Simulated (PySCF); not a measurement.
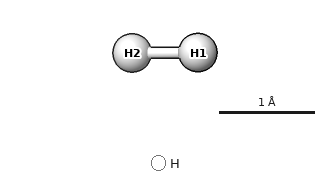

**Figure 1.** The structure (ball-and-stick view, seen at a tilt; atoms are numbered from 1 in the order of the input).

# Frequency calculation, with input and output: H₂

- system: H₂
- method: RKS PBE0-D4/def2-TZVP, density fitting (PySCF 2.14.0)

The geometry comes from this level: PBE0-D4/def2-TZVP.

**Input file**
```python
import json, numpy as np
from pyscf import gto, scf, dft, mp, cc
EV, BOHR = 27.211386245988, 0.529177210903
mol = gto.M(atom="""
H -0.221103 -1.375098 -0.802769
H 0.437835 -1.539410 -0.493438
""", basis="def2-tzvp", charge=0, spin=0, max_memory=8670, verbose=0)
def mean_field(mol, dm=None):
    mf = dft.RKS(mol, xc="pbe0").density_fit()
    mf.conv_tol = 1e-9; mf.grids.level = 4
    mf.kernel(dm0=dm)
    if not mf.converged: mf = mf.newton().run(mf.mo_coeff, mf.mo_occ)
    assert mf.converged
    return mf
def d4(mol):
    from pyscf.dispersion.dftd4 import DFTD4Dispersion
    real = gto.M(atom=[(mol.atom_pure_symbol(i), mol.atom_coord(i)) for i in range(2)], unit='B', charge=mol.charge, spin=None, basis='def2-svp', verbose=0)
    r = DFTD4Dispersion(real, xc="pbe0", atm=True).get_dispersion(grad=True); return r["energy"], r["gradient"]
def energy_and_gradient(mol, dm=None):
    mf = mean_field(mol, dm); e, g = d4(mol)
    return mf, (mf.e_tot + e) * EV, (mf.nuc_grad_method().kernel()[:2] + g) * EV / BOHR
out = {}
from pyscf.hessian import thermo
mf = mean_field(mol); n = mol.natm; h = mf.Hessian().kernel(); x0 = mol.atom_coords()
for i in range(n):
    for a in range(3):
        g = []
        for s in (1, -1):
            x = x0.copy(); x[i, a] += s * 0.005; g.append(d4(mol.set_geom_(x, unit='B', inplace=False))[1])
        h[i, :, a, :] += (g[0] - g[1]) / 0.01
for i in range(n): h[i, i] -= h[i].sum(0)  # translational sum rule: the analytic Hessian lacks the grid's response
w = thermo.harmonic_analysis(mol, h, imaginary_freq=False)['freq_wavenumber']; r = w[w > 0] * 1.239842e-4; T = [298.15, 498.15, 698.15, 898.15]
print("Vibrations: " + " ".join(f"{a:.2f}" for a in w) + f" cm⁻¹, zero-point energy {r.sum() / 2:.6f} eV")
A = [r.sum() / 2 + 8.617333e-5 * t * np.log(1 - np.exp(-r / 8.617333e-5 / t)).sum() for t in T]
out.update(energy=(mf.e_tot + d4(mol)[0]) * EV, converged=True, hessian=(h.transpose(0, 2, 1, 3).reshape(3 * n, -1) * EV / BOHR**2).round(5).tolist(), temperatures=T, free_energy=A)
out['s2'] = mf.spin_square()[0]; out['nelec'] = mol.nelec
print(f"Total energy {out['energy']:.6f} eV, <S^2> {out['s2']:.4f}")
json.dump(out, open("out.json", "w"), default=float)
```

Launched with:
```bash
OMP_NUM_THREADS=4 python run.py
```

**Output**
```
Vibrations: 4408.51 cm⁻¹, zero-point energy 0.273293 eV
Total energy -31.790799 eV, <S^2> 0.0000
```

**Summary**

```tsv
quantity	value
outcome	converged
total energy	−31.7908 eV
hardware	4 threads of Arm Neoverse V2, 23 GiB of memory available, shared host
wall time	0.9 s (CPU time 1.2 s)
peak memory	0.19 GiB
```
